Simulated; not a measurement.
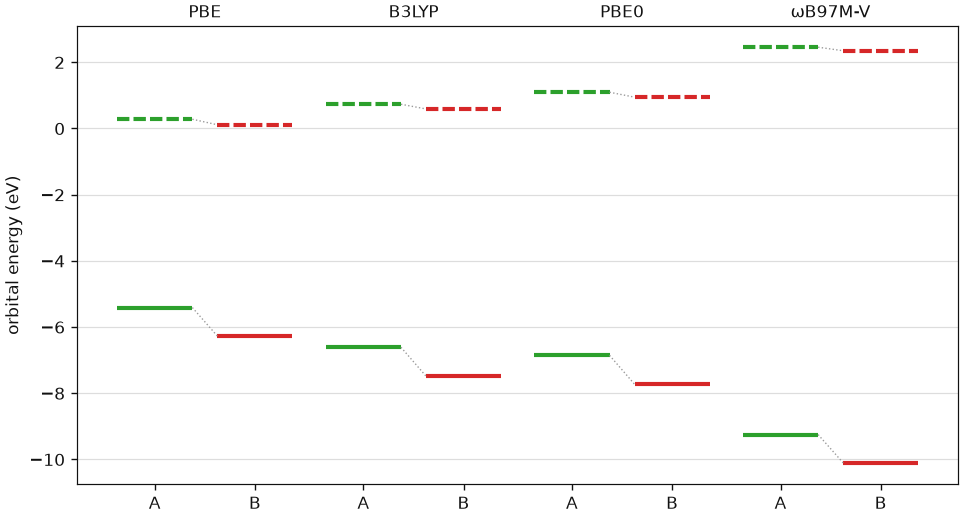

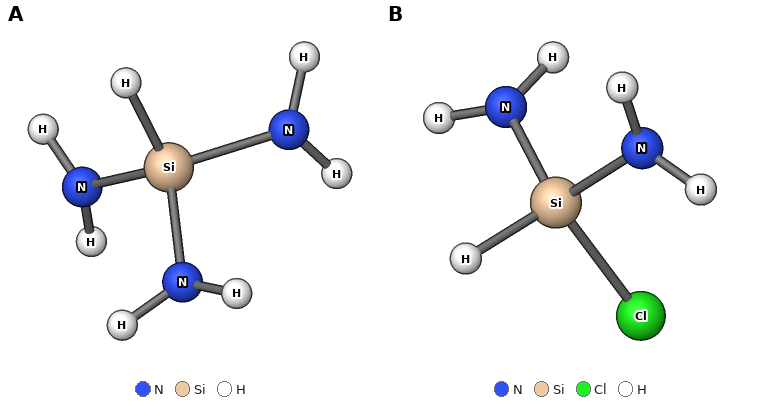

One change: A, SiN₃H₇ (SMILES N[SiH](N)N), becomes B, SiN₂H₅Cl (SMILES N[SiH](N)Cl). NH₂ on Si is replaced by Cl. HOMO (solid) and LUMO (dashed) computed in def2-TZVPP at PBE0-D4/def2-TZVP geometries, both minima by their frequencies, gas phase. Empty levels above zero depend strongly on the basis.

**What does the change do to HOMO and LUMO?**

PBE: the HOMO falls by 0.86 eV, the LUMO falls by 0.17 eV, and the separation goes from 5.69 to 6.39 eV. B3LYP: the HOMO falls by 0.87 eV, the LUMO falls by 0.14 eV, and the separation goes from 7.34 to 8.07 eV. PBE0: the HOMO falls by 0.87 eV, the LUMO falls by 0.15 eV, and the separation goes from 7.95 to 8.68 eV. ωB97M-V: the HOMO falls by 0.85 eV, the LUMO falls by 0.11 eV, and the separation goes from 11.71 to 12.45 eV.

**Do the functionals agree on the effect?**

They agree on the direction for both levels; the HOMO shift lies between −0.87 and −0.85 eV and the LUMO shift between −0.17 and −0.11 eV, while the separations themselves differ by up to 6.1 eV between functionals.
